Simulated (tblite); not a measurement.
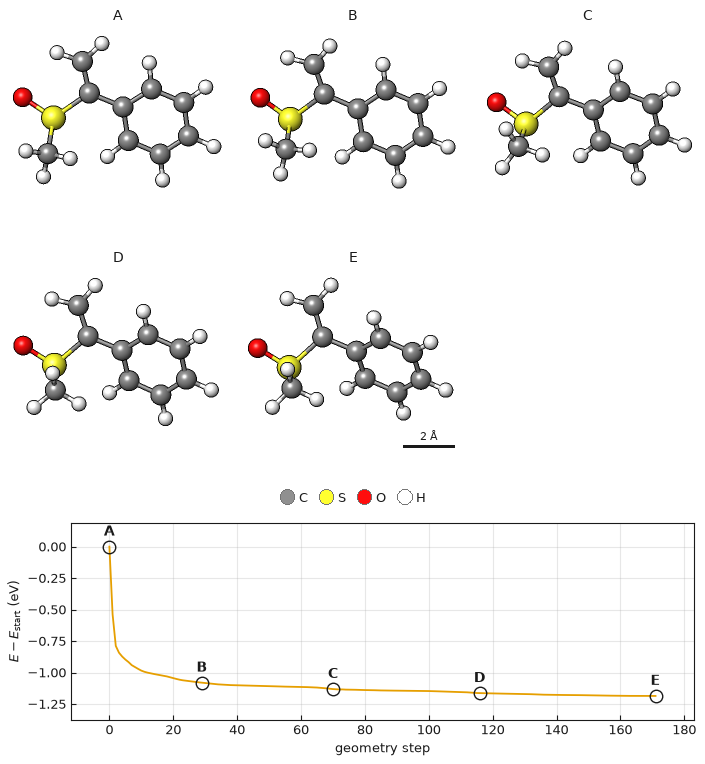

Frames of a relaxation of C₉H₁₀OS, marked on the history of the run. A ball-and-stick model, seen face on.

All numbers below come from tblite 0.8.0, GFN2-xTB geometry optimisation, gas phase. 

### Describe the path.

An H atom moves most after the best rigid fit: 1.50 Å. Largest moves by element: H 1.50 Å, C 0.64 Å, O 0.37 Å, S 0.35 Å. Among the contacts that change: C–S 1.772 → 1.852 Å, C–S 1.785 → 1.839 Å, C–H 1.128 → 1.085 Å, O–S 1.495 → 1.462 Å. Among the angles between lasting bonds that change: C–S–C 113.5° → 93.1°, C–S–O 116.2° → 106.0°, C–S–O 113.3° → 105.8°. Groups turn about C–S by about 35°, C–C by about 35°. The energy falls by 1.186 eV in 171 geometry steps. From step 0 to 29: an H atom moves most (0.45 Å), energy −1.081 eV. From step 29 to 70: an H atom moves most (0.70 Å), energy −0.051 eV. From step 70 to 116: an H atom moves most (0.69 Å), energy −0.032 eV. From step 116 to 171: H atoms move most (0.41 Å), energy −0.022 eV.

```
step  E − E(0), eV
   0        0.0000
   1       -0.5382
   2       -0.7887
   3       -0.8425
   4       -0.8728
   5       -0.8969
   6       -0.9172
   7       -0.9414
   8       -0.9566
   9       -0.9711
  10       -0.9848
  18       -1.0309
  27       -1.0750
  35       -1.0955
  44       -1.1034
  52       -1.1096
  61       -1.1152
  69       -1.1287
  78       -1.1377
  86       -1.1427
  95       -1.1451
 103       -1.1494
 112       -1.1571
 120       -1.1655
 129       -1.1703
 137       -1.1765
 146       -1.1792
 154       -1.1828
 163       -1.1854
 171       -1.1859
```

The GFN2-xTB geometry optimisation behind this (21 atoms in its input) took 1.7 s (wall time) on one thread of Arm Neoverse V1, with a peak memory of 0.18 GiB. The host was shared with other jobs, which can slow a run.
